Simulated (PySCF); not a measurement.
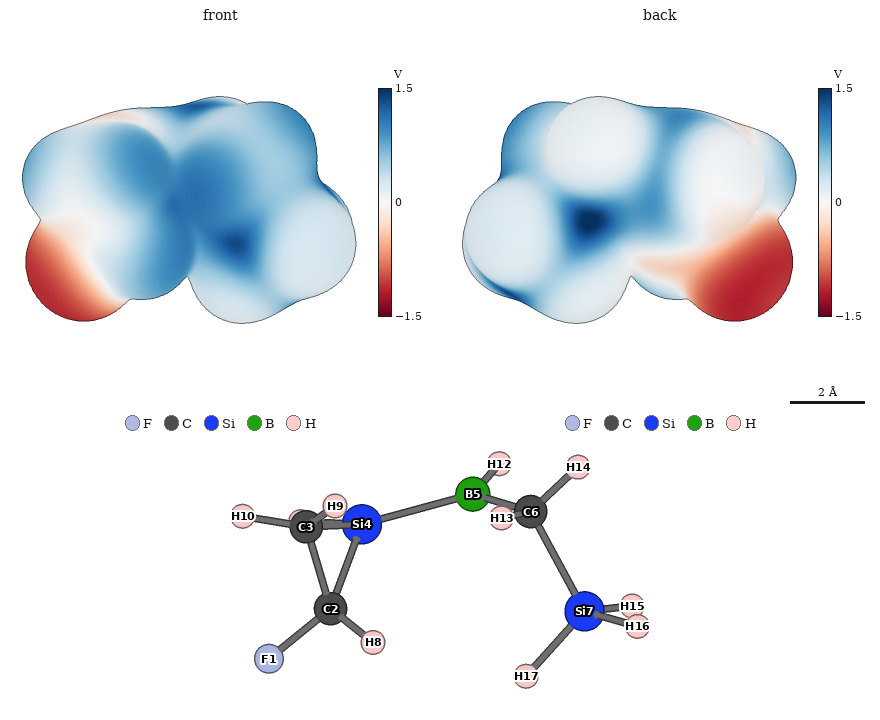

The picture shows: C3H10BFSi2. The molecular electrostatic potential painted on the density surface at 0.002 e/bohr³, seen from the front and from behind; red is negative and blue positive. The bare structure is drawn below in the same view.

Geometry: GFN2-xTB.

Level of theory: PySCF 2.14.0, B3LYP/def2-SVPD, SCF density, gas phase.

Input file:

```
{"job": {"kind": "uv", "xc": "B3LYP", "basis": "def2-SVPD", "nstates": 8, "ntriplets": 3}, "charge": 0, "multiplicity": 1}
F     -2.803708    -0.632693    -1.554050
C     -1.833403    -0.583541    -0.583971
C     -2.311719    -0.257356     0.800177
Si    -1.226905     1.132929     0.047815
B      0.610944     1.315153     0.572552
C      1.465664     0.088483     0.987671
Si     2.429999    -0.543435    -0.550599
H     -1.172419    -1.433786    -0.716921
H     -1.928361    -0.885641     1.591529
H     -3.376434    -0.100075     0.884533
H     -2.145336     2.125991    -0.517275
H      1.131406     2.369454     0.548518
H      0.890062    -0.761301     1.356503
H      2.226327     0.320071     1.734184
H      3.337390     0.494936    -1.042644
H      3.204985    -1.713037    -0.125568
H      1.494510    -0.924122    -1.610390
```

Run with:

```sh
OMP_NUM_THREADS=1 python probes_run.py task.json out
```

### Where is the surface potential most negative and most positive?

The most negative region (about −1.2 V) lies over F1, the most positive (about +1.4 V) over B5 and Si7.

Run time: the TDDFT B3LYP/def2-SVPD run behind this (17 atoms in its input) took 94 s of wall time on one thread of Arm Neoverse N1, with a peak memory of 1 GiB. The host was shared, so the time is rough.
